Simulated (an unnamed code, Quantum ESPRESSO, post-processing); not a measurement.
# Charging Be(0001), 4 layers, one monolayer of N on fcc sites, part 3 of 5

How does the Fermi level of Be(0001), 4 layers, one monolayer of N on fcc sites move as charge is added against a counter-electrode?

Quantum ESPRESSO 7.5; plane-wave DFT, PBE, GBRV ultrasoft pseudopotentials; geometry by the unnamed code with PAW datasets.

So far. Step 3 (Ground state: charge -0.0136 e): Gauss's law asks for a slope of 180.95 q/A = -0.542 eV/Å in the gap; the run gives -0.543. Step 4 (SCF with pw.x: charge -0.0068 e): The electrode's potential over the Fermi level goes from 4.784 to 6.437 eV, the far face's from 5.250 to 5.261 eV.

**5. Self-consistent run**

Contents of q2.in:

```
&control
  prefix = 'q2'
  outdir = './out'
  pseudo_dir = './pseudo'
  calculation = 'scf'
  tprnfor = .true.
/
&system
  ibrav = 0
  nat = 5
  ntyp = 2
  ecutwfc = 40
  ecutrho = 200
  occupations = 'smearing'
  smearing = 'mv'
  degauss = 0.02
  assume_isolated = 'esm'
  esm_bc = 'bc3'
  tot_charge = 0.0
/
&electrons
  conv_thr = 1e-08
  mixing_beta = 0.4
  electron_maxstep = 120
  mixing_mode = 'local-TF'
  startingpot = 'file'
/
ATOMIC_SPECIES
  Be  9.0122  be_pbe_v1.4.uspp.F.UPF
  N   14.0070  n_pbe_v1.2.uspp.F.UPF
CELL_PARAMETERS angstrom
  2.29000000001942 0.00000000000000 0.00000000000000
  1.14500000000971 1.98319817468318 0.00000000000000
  0.00000000000000 0.00000000000000 23.38264500000000
ATOMIC_POSITIONS crystal
  Be  0.666666666667 0.666666666667 -0.079058285609
  Be  -0.000000000000 -0.000000000000 -0.002325520709
  Be  0.666666666667 0.666666666667 0.074038089127
  Be  -0.000000000000 -0.000000000000 0.159999755853
  N   0.333333333333 0.333333333333 0.206494681277
K_POINTS automatic
  12 12 1 0 0 0
```

Started as:

```bash
$ cp -r out/q1.save out/q2.save
$ OMP_NUM_THREADS=1 mpirun -n 2 pw.x -nk 2 -in q2.in > q2.out
```

Output:

```text
[banner, memory and clock lines left out]
Program PWSCF v.7.5 starts
[...]
Message from routine setup:
[...]
number of electrons       =        21.00
     number of Kohn-Sham states=           15
     kinetic-energy cutoff     =      40.0000  Ry
     charge density cutoff     =     200.0000  Ry
[...]
number of k points=    19  Marzari-Vanderbilt smearing, width (Ry)=  0.0200
[...]
Dense  grid:    34207 G-vectors     FFT dimensions: (  20,  20, 200)
[...]
The initial density is read from file :
[...]
negative rho (up, down):  1.467E-04 0.000E+00
     Starting wfcs are   24 randomized atomic wfcs
[...]
negative rho (up, down):  2.401E-04 0.000E+00
[...]
estimated scf accuracy    <       0.14091858 Ry
[...]
negative rho (up, down):  6.191E-04 0.000E+00
[...]
estimated scf accuracy    <       0.04875594 Ry
[...]
negative rho (up, down):  5.381E-04 0.000E+00
[...]
estimated scf accuracy    <       0.00575601 Ry
[...]
negative rho (up, down):  6.677E-04 0.000E+00
[...]
estimated scf accuracy    <       0.00434581 Ry
[...]
negative rho (up, down):  4.246E-04 0.000E+00
[...]
estimated scf accuracy    <       0.00047509 Ry
[...]
negative rho (up, down):  1.480E-04 0.000E+00
[...]
estimated scf accuracy    <       0.00018241 Ry
[...]
negative rho (up, down):  4.583E-05 0.000E+00
[...]
estimated scf accuracy    <       0.00088751 Ry
[...]
negative rho (up, down):  1.197E-05 0.000E+00
[...]
estimated scf accuracy    <       0.00001815 Ry
[...]
negative rho (up, down):  1.261E-05 0.000E+00
[...]
estimated scf accuracy    <       0.00012788 Ry
[...]
negative rho (up, down):  5.245E-05 0.000E+00
[...]
estimated scf accuracy    <       0.00014319 Ry
[...]
negative rho (up, down):  5.479E-05 0.000E+00
[...]
estimated scf accuracy    <       0.00000770 Ry
[...]
negative rho (up, down):  3.936E-05 0.000E+00
[...]
estimated scf accuracy    <       0.00001839 Ry
[...]
negative rho (up, down):  3.345E-05 0.000E+00
[...]
estimated scf accuracy    <       0.00000431 Ry
[...]
negative rho (up, down):  4.944E-05 0.000E+00
[...]
estimated scf accuracy    <       0.00000210 Ry
[...]
negative rho (up, down):  6.451E-05 0.000E+00
[...]
estimated scf accuracy    <       0.00000214 Ry
[...]
negative rho (up, down):  1.109E-04 0.000E+00
[...]
estimated scf accuracy    <       0.00000039 Ry
[...]
negative rho (up, down):  1.125E-04 0.000E+00
[...]
estimated scf accuracy    <       0.00000060 Ry
[...]
negative rho (up, down):  1.350E-04 0.000E+00
[...]
estimated scf accuracy    <       0.00000015 Ry
[...]
negative rho (up, down):  1.455E-04 0.000E+00
[...]
estimated scf accuracy    <       0.00000004 Ry
[...]
negative rho (up, down):  1.486E-04 0.000E+00
[...]
the Fermi energy is    -8.0896 ev
!    total energy              =    -132.90209363 Ry
     estimated scf accuracy    <          7.4E-09 Ry
     smearing contrib. (-TS)   =       0.00036301 Ry
     internal energy E=F+TS    =    -132.90245664 Ry
[...]
one-electron contribution =  -10940.67797101 Ry
     hartree contribution      =    5448.66431567 Ry
     xc contribution           =     -25.48803426 Ry
     ewald contribution        =    5384.59923296 Ry
     convergence has been achieved in  20 iterations
     negative rho (up, down):  1.486E-04 0.000E+00
[...]
Total force =     0.005452     Total SCF correction =     0.000098
[...]
```

Read from the output:

```
Fermi energy                                                   : -8.090 eV
vacuum line at the lower end of the cell, over the Fermi level : 5.257 eV
slope of the potential above                                   : -2.58e-5 eV/Å
vacuum line at the upper end of the cell, over the Fermi level : 8.090 eV
```

The run needed 20 iterations to bring the estimated error under 1e-08 Ry.

The electrode's potential over the Fermi level goes from 6.437 to 8.090 eV, the far face's from 5.261 to 5.257 eV.

**6. Ground state: charge 0.0068 e**

q3.in, as its differences from the input of step 5:

```diff
@@ -1,3 +1,3 @@
 &control
-  prefix = 'q2'
+  prefix = 'q3'
   outdir = './out'
@@ -18,3 +18,3 @@
   esm_bc = 'bc3'
-  tot_charge = 0.0
+  tot_charge = 0.0068
 /
```

Started as:

```bash
$ cp -r out/q2.save out/q3.save
$ OMP_NUM_THREADS=1 mpirun -n 2 pw.x -nk 2 -in q3.in > q3.out
```

Output:

```text
[banner, memory and clock lines left out]
Program PWSCF v.7.5 starts
[...]
Message from routine setup:
[...]
number of electrons       =        20.99
     number of Kohn-Sham states=           14
     kinetic-energy cutoff     =      40.0000  Ry
     charge density cutoff     =     200.0000  Ry
[...]
number of k points=    19  Marzari-Vanderbilt smearing, width (Ry)=  0.0200
[...]
Dense  grid:    34207 G-vectors     FFT dimensions: (  20,  20, 200)
[...]
The initial density is read from file :
[...]
negative rho (up, down):  1.485E-04 0.000E+00
     Starting wfcs are   24 randomized atomic wfcs
[...]
negative rho (up, down):  2.518E-04 0.000E+00
[...]
estimated scf accuracy    <       0.14289201 Ry
[...]
negative rho (up, down):  6.543E-04 0.000E+00
[...]
estimated scf accuracy    <       0.04948154 Ry
[...]
negative rho (up, down):  5.663E-04 0.000E+00
[...]
estimated scf accuracy    <       0.00570695 Ry
[...]
negative rho (up, down):  7.056E-04 0.000E+00
[...]
estimated scf accuracy    <       0.00441612 Ry
[...]
negative rho (up, down):  4.751E-04 0.000E+00
[...]
estimated scf accuracy    <       0.00049945 Ry
[...]
negative rho (up, down):  1.502E-04 0.000E+00
[...]
estimated scf accuracy    <       0.00021315 Ry
[...]
negative rho (up, down):  4.676E-05 0.000E+00
[...]
estimated scf accuracy    <       0.00110687 Ry
[...]
negative rho (up, down):  1.334E-05 0.000E+00
[...]
estimated scf accuracy    <       0.00005152 Ry
[...]
negative rho (up, down):  8.887E-06 0.000E+00
[...]
estimated scf accuracy    <       0.00020342 Ry
[...]
negative rho (up, down):  3.993E-05 0.000E+00
[...]
estimated scf accuracy    <       0.00017228 Ry
[...]
negative rho (up, down):  5.417E-05 0.000E+00
[...]
estimated scf accuracy    <       0.00000940 Ry
[...]
negative rho (up, down):  2.163E-05 0.000E+00
[...]
estimated scf accuracy    <       0.00002181 Ry
[...]
negative rho (up, down):  3.751E-05 0.000E+00
[...]
estimated scf accuracy    <       0.00000429 Ry
[...]
negative rho (up, down):  6.600E-05 0.000E+00
[...]
estimated scf accuracy    <       0.00000230 Ry
[...]
negative rho (up, down):  7.723E-05 0.000E+00
[...]
estimated scf accuracy    <       0.00000179 Ry
[...]
negative rho (up, down):  1.144E-04 0.000E+00
[...]
estimated scf accuracy    <       0.00000043 Ry
[...]
negative rho (up, down):  1.154E-04 0.000E+00
[...]
estimated scf accuracy    <       0.00000029 Ry
[...]
negative rho (up, down):  1.453E-04 0.000E+00
[...]
estimated scf accuracy    <       0.00000004 Ry
[...]
negative rho (up, down):  1.502E-04 0.000E+00
[...]
the Fermi energy is    -9.7470 ev
!    total energy              =    -132.89763664 Ry
     estimated scf accuracy    <          8.7E-09 Ry
     smearing contrib. (-TS)   =       0.00038711 Ry
     internal energy E=F+TS    =    -132.89802375 Ry
[...]
one-electron contribution =  -10938.12950994 Ry
     hartree contribution      =    5446.11475540 Ry
     xc contribution           =     -25.48250217 Ry
     ewald contribution        =    5384.59923296 Ry
     convergence has been achieved in  19 iterations
     negative rho (up, down):  1.502E-04 0.000E+00
[...]
Total force =     0.006135     Total SCF correction =     0.000185
[...]
```

Read from the output:

```
Fermi energy                                                   : -9.747 eV
vacuum line at the lower end of the cell, over the Fermi level : 5.259 eV
slope of the potential above                                   : 0.2713 eV/Å
vacuum line at the upper end of the cell, over the Fermi level : 9.747 eV
```

The electrode's potential over the Fermi level goes from 8.090 to 9.747 eV, the far face's from 5.257 to 5.259 eV.

**7. Self-consistent run: charge 0.0136 e**

q4.in, as its differences from the input of step 6:

```diff
@@ -1,3 +1,3 @@
 &control
-  prefix = 'q3'
+  prefix = 'q4'
   outdir = './out'
@@ -18,3 +18,3 @@
   esm_bc = 'bc3'
-  tot_charge = 0.0068
+  tot_charge = 0.0136
 /
```

Started as:

```bash
$ cp -r out/q3.save out/q4.save
$ OMP_NUM_THREADS=1 mpirun -n 2 pw.x -nk 2 -in q4.in > q4.out
```

Output:

```text
[banner, memory and clock lines left out]
Program PWSCF v.7.5 starts
[...]
Message from routine setup:
[...]
number of electrons       =        20.99
     number of Kohn-Sham states=           14
     kinetic-energy cutoff     =      40.0000  Ry
     charge density cutoff     =     200.0000  Ry
[...]
number of k points=    19  Marzari-Vanderbilt smearing, width (Ry)=  0.0200
[...]
Dense  grid:    34207 G-vectors     FFT dimensions: (  20,  20, 200)
[...]
The initial density is read from file :
[...]
negative rho (up, down):  1.501E-04 0.000E+00
     Starting wfcs are   24 randomized atomic wfcs
[...]
negative rho (up, down):  2.513E-04 0.000E+00
[...]
estimated scf accuracy    <       0.14505383 Ry
[...]
negative rho (up, down):  6.470E-04 0.000E+00
[...]
estimated scf accuracy    <       0.04926933 Ry
[...]
negative rho (up, down):  5.657E-04 0.000E+00
[...]
estimated scf accuracy    <       0.00519256 Ry
[...]
negative rho (up, down):  6.999E-04 0.000E+00
[...]
estimated scf accuracy    <       0.00424015 Ry
[...]
negative rho (up, down):  4.661E-04 0.000E+00
[...]
estimated scf accuracy    <       0.00053455 Ry
[...]
negative rho (up, down):  8.483E-05 0.000E+00
[...]
estimated scf accuracy    <       0.00020491 Ry
[...]
negative rho (up, down):  4.718E-05 0.000E+00
[...]
estimated scf accuracy    <       0.00132243 Ry
[...]
negative rho (up, down):  6.511E-06 0.000E+00
[...]
estimated scf accuracy    <       0.00002316 Ry
[...]
negative rho (up, down):  6.516E-06 0.000E+00
[...]
estimated scf accuracy    <       0.00007231 Ry
[...]
negative rho (up, down):  8.994E-05 0.000E+00
[...]
estimated scf accuracy    <       0.00004336 Ry
[...]
negative rho (up, down):  1.004E-04 0.000E+00
[...]
estimated scf accuracy    <       0.00000943 Ry
[...]
negative rho (up, down):  3.993E-05 0.000E+00
[...]
estimated scf accuracy    <       0.00002764 Ry
[...]
negative rho (up, down):  3.221E-05 0.000E+00
[...]
estimated scf accuracy    <       0.00000714 Ry
[...]
negative rho (up, down):  5.962E-05 0.000E+00
[...]
estimated scf accuracy    <       0.00000118 Ry
[...]
negative rho (up, down):  6.767E-05 0.000E+00
[...]
estimated scf accuracy    <       0.00000506 Ry
[...]
negative rho (up, down):  1.066E-04 0.000E+00
[...]
estimated scf accuracy    <       0.00000038 Ry
[...]
negative rho (up, down):  1.198E-04 0.000E+00
[...]
estimated scf accuracy    <       0.00000031 Ry
[...]
negative rho (up, down):  1.407E-04 0.000E+00
[...]
estimated scf accuracy    <       0.00000014 Ry
[...]
negative rho (up, down):  1.443E-04 0.000E+00
[...]
estimated scf accuracy    <       0.00000019 Ry
[...]
negative rho (up, down):  1.497E-04 0.000E+00
[...]
estimated scf accuracy    <       0.00000012 Ry
[...]
negative rho (up, down):  1.517E-04 0.000E+00
[...]
the Fermi energy is   -11.4072 ev
!    total energy              =    -132.89235040 Ry
     estimated scf accuracy    <          9.0E-09 Ry
     smearing contrib. (-TS)   =       0.00041412 Ry
     internal energy E=F+TS    =    -132.89276453 Ry
[...]
one-electron contribution =  -10935.58077915 Ry
     hartree contribution      =    5443.56565725 Ry
     xc contribution           =     -25.47687559 Ry
     ewald contribution        =    5384.59923296 Ry
     convergence has been achieved in  21 iterations
     negative rho (up, down):  1.517E-04 0.000E+00
[...]
Total force =     0.007069     Total SCF correction =     0.000255
[...]
```

This step gave:

| Property | Result |
| --- | --- |
| Fermi energy | -11.41 eV |
| vacuum line at the lower end of the cell, over the Fermi level | 5.268 eV |
| slope of the potential above | 0.5427 eV/Å |
| vacuum line at the upper end of the cell, over the Fermi level | 11.41 eV |

The electrode's potential over the Fermi level goes from 9.747 to 11.408 eV, the far face's from 5.259 to 5.268 eV.

**8. Self-consistent run: charge 0.0272 e**

q5.in, as its differences from the input of step 7:

```diff
@@ -1,3 +1,3 @@
 &control
-  prefix = 'q4'
+  prefix = 'q5'
   outdir = './out'
@@ -18,3 +18,3 @@
   esm_bc = 'bc3'
-  tot_charge = 0.0136
+  tot_charge = 0.0272
 /
```

Started as:

```bash
$ cp -r out/q4.save out/q5.save
$ OMP_NUM_THREADS=1 mpirun -n 2 pw.x -nk 2 -in q5.in > q5.out
```

Output:

```text
[banner, memory and clock lines left out]
Program PWSCF v.7.5 starts
[...]
Message from routine setup:
[...]
number of electrons       =        20.97
     number of Kohn-Sham states=           14
     kinetic-energy cutoff     =      40.0000  Ry
     charge density cutoff     =     200.0000  Ry
[...]
number of k points=    19  Marzari-Vanderbilt smearing, width (Ry)=  0.0200
[...]
Dense  grid:    34207 G-vectors     FFT dimensions: (  20,  20, 200)
[...]
The initial density is read from file :
[...]
negative rho (up, down):  1.516E-04 0.000E+00
     Starting wfcs are   24 randomized atomic wfcs
[...]
negative rho (up, down):  7.292E-04 0.000E+00
[...]
estimated scf accuracy    <       0.71125387 Ry
[...]
negative rho (up, down):  1.313E-03 0.000E+00
[...]
estimated scf accuracy    <       0.12554787 Ry
[...]
negative rho (up, down):  1.678E-03 0.000E+00
[...]
estimated scf accuracy    <       0.01131933 Ry
[...]
negative rho (up, down):  1.403E-03 0.000E+00
[...]
estimated scf accuracy    <       0.01137029 Ry
[...]
negative rho (up, down):  1.303E-03 0.000E+00
[...]
estimated scf accuracy    <       0.00106475 Ry
[...]
negative rho (up, down):  7.200E-04 0.000E+00
[...]
estimated scf accuracy    <       0.01927294 Ry
[...]
negative rho (up, down):  3.737E-05 0.000E+00
[...]
estimated scf accuracy    <       0.00200320 Ry
[...]
negative rho (up, down):  3.674E-06 0.000E+00
[...]
estimated scf accuracy    <       0.00026527 Ry
[...]
negative rho (up, down):  3.570E-06 0.000E+00
[...]
estimated scf accuracy    <       0.00027319 Ry
[...]
negative rho (up, down):  3.729E-06 0.000E+00
[...]
estimated scf accuracy    <       0.00038817 Ry
[...]
negative rho (up, down):  1.226E-05 0.000E+00
[...]
estimated scf accuracy    <       0.00113952 Ry
[...]
negative rho (up, down):  3.143E-05 0.000E+00
[...]
estimated scf accuracy    <       0.00020843 Ry
[...]
negative rho (up, down):  9.194E-06 0.000E+00
[...]
estimated scf accuracy    <       0.00004219 Ry
[...]
negative rho (up, down):  5.666E-06 0.000E+00
[...]
estimated scf accuracy    <       0.00004227 Ry
[...]
negative rho (up, down):  4.085E-05 0.000E+00
[...]
estimated scf accuracy    <       0.00000749 Ry
[...]
negative rho (up, down):  6.885E-05 0.000E+00
[...]
estimated scf accuracy    <       0.00000152 Ry
[...]
negative rho (up, down):  7.864E-05 0.000E+00
[...]
estimated scf accuracy    <       0.00000189 Ry
[...]
negative rho (up, down):  1.244E-04 0.000E+00
[...]
estimated scf accuracy    <       0.00000046 Ry
[...]
negative rho (up, down):  1.340E-04 0.000E+00
[...]
estimated scf accuracy    <       0.00000015 Ry
[...]
negative rho (up, down):  1.480E-04 0.000E+00
[...]
estimated scf accuracy    <       0.00000007 Ry
[...]
negative rho (up, down):  1.482E-04 0.000E+00
[...]
estimated scf accuracy    <       0.00000002 Ry
[...]
negative rho (up, down):  1.476E-04 0.000E+00
[...]
estimated scf accuracy    <       0.00000001 Ry
[...]
negative rho (up, down):  1.544E-04 0.000E+00
[...]
the Fermi energy is   -14.7376 ev
!    total energy              =    -132.87928406 Ry
     estimated scf accuracy    <          5.8E-09 Ry
     smearing contrib. (-TS)   =       0.00047554 Ry
     internal energy E=F+TS    =    -132.87975960 Ry
[...]
one-electron contribution =  -10930.45776583 Ry
     hartree contribution      =    5438.44442652 Ry
     xc contribution           =     -25.46565326 Ry
     ewald contribution        =    5384.59923296 Ry
     convergence has been achieved in  23 iterations
     negative rho (up, down):  1.544E-04 0.000E+00
[...]
Total force =     0.008995     Total SCF correction =     0.000219
[...]
```

Numbers from this step:

| Property | Result |
| --- | --- |
| Fermi energy | -14.74 eV |
| vacuum line at the lower end of the cell, over the Fermi level | 5.269 eV |
| slope of the potential above | 1.085 eV/Å |
| vacuum line at the upper end of the cell, over the Fermi level | 14.74 eV |

The electrode's potential over the Fermi level goes from 11.408 to 14.739 eV, the far face's from 5.268 to 5.269 eV.

Gauss's law asks for a slope of 180.95 q/A = 1.084 eV/Å in the gap; the run gives 1.085.

Each curve counts from the Fermi level of its own run.

The potential energy (potential at -0.0136 e) oscillates, so the rows of the table below give means over windows of 1.87 Å about each position, cut where the curve ends. Its maxima inside the range that stand out by 2 % of the span (Å: eV): -0.9: -1.09, 0.8: -1.32, 2.7: -0.420, 4.2: -7.41, 6.4: 7.49. Its minima: -1.9: -7.13, 0.0: -7.40, 1.8: -7.73, 3.5: -7.95, 4.8: -17.0.

The runs together. Table of potential energy by z; means over each step:

| z (Å) | potential at -0.0136 e (eV) | potential at -0.0068 e (eV) | potential at 0 e (eV) | potential at 0.0068 e (eV) | potential at 0.0136 e (eV) | potential at 0.0272 e (eV) |
| --- | --- | --- | --- | --- | --- | --- |
| -10.75 | 5.25 | 5.26 | 5.26 | 5.26 | 5.27 | 5.27 |
| -8.88 | 5.25 | 5.26 | 5.26 | 5.26 | 5.27 | 5.27 |
| -7.01 | 5.25 | 5.26 | 5.26 | 5.26 | 5.27 | 5.27 |
| -5.14 | 5.23 | 5.24 | 5.24 | 5.24 | 5.25 | 5.25 |
| -3.27 | 3.05 | 3.06 | 3.06 | 3.06 | 3.07 | 3.07 |
| -1.40 | -4.64 | -4.63 | -4.64 | -4.64 | -4.63 | -4.64 |
| 0.47 | -4.98 | -4.97 | -4.97 | -4.97 | -4.96 | -4.96 |
| 2.34 | -4.39 | -4.38 | -4.38 | -4.37 | -4.37 | -4.36 |
| 4.21 | -9.92 | -9.91 | -9.90 | -9.90 | -9.89 | -9.88 |
| 6.08 | 5.49 | 5.66 | 5.83 | 6.00 | 6.18 | 6.53 |
| 7.95 | 6.81 | 7.45 | 8.09 | 8.73 | 9.38 | 10.7 |
| 9.82 | 5.80 | 6.95 | 8.09 | 9.24 | 10.4 | 12.7 |

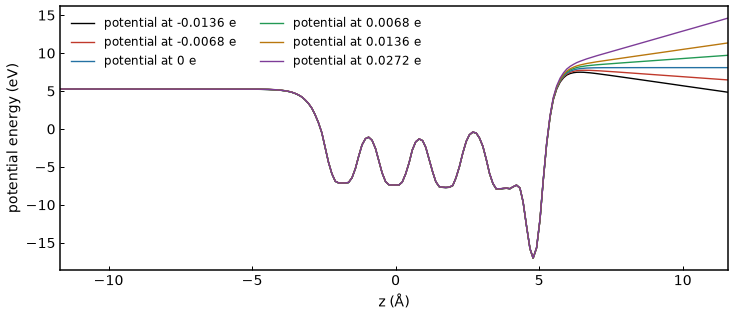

Potential energy, plotted against z.

**9. Potential against charge, and the capacitance**

This step gave:

- mean capacitance (straight-line fit): 1.446 μF/cm²
- effective gap ε₀/C: 6.123 Å

Table of electrode's potential less the Fermi level by charge of the slab:

| charge of the slab (1e13 e/cm²) | electrode's potential less the Fermi level (eV) |
| --- | --- |
| -2.99 | 4.78 |
| -1.50 | 6.44 |
| 0.00 | 8.09 |
| 1.50 | 9.75 |
| 2.99 | 11.4 |
| 5.99 | 14.7 |

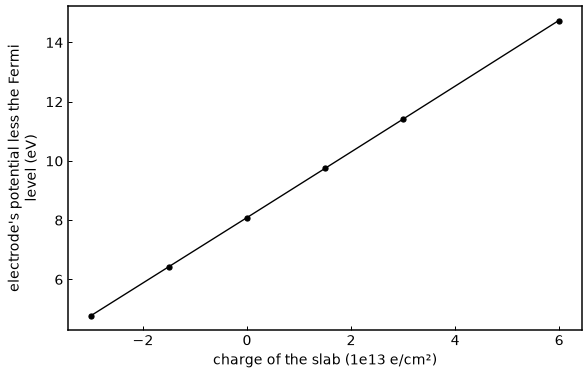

Electrode's potential less the Fermi level, plotted against charge of the slab.

The differential capacitance by charge of the slab:

| charge of the slab (1e13 e/cm²) | differential capacitance (μF/cm²) |
| --- | --- |
| -2.25 | 1.45 |
| -0.75 | 1.45 |
| 0.75 | 1.45 |
| 2.25 | 1.44 |
| 4.49 | 1.44 |

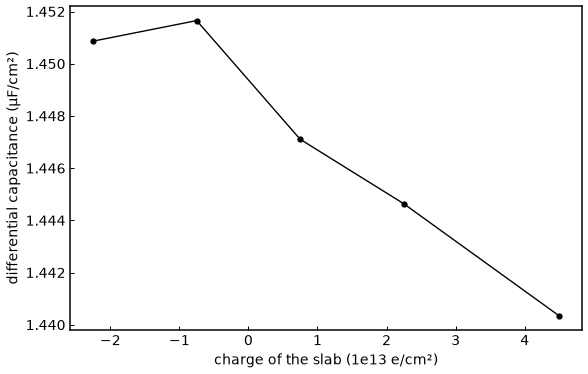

Differential capacitance, plotted against charge of the slab.

[end of part 3 of 5]

[Logs are printed without paths, hosts, clocks, repeated set-up lines and the standing remarks that a program may print on its own settings, such as how far it seeks lower states.]

[Hosts, paths, dates, database ids (printed as entryN), source tags and the programs' standing remarks are cut or masked in the printed files.]

[Maps of the electrostatic potential energy from the unnamed code leave out the sawtooth potential of an applied field or a dipole correction, so their vacuum need not be flat; planar profiles and work functions include it.]
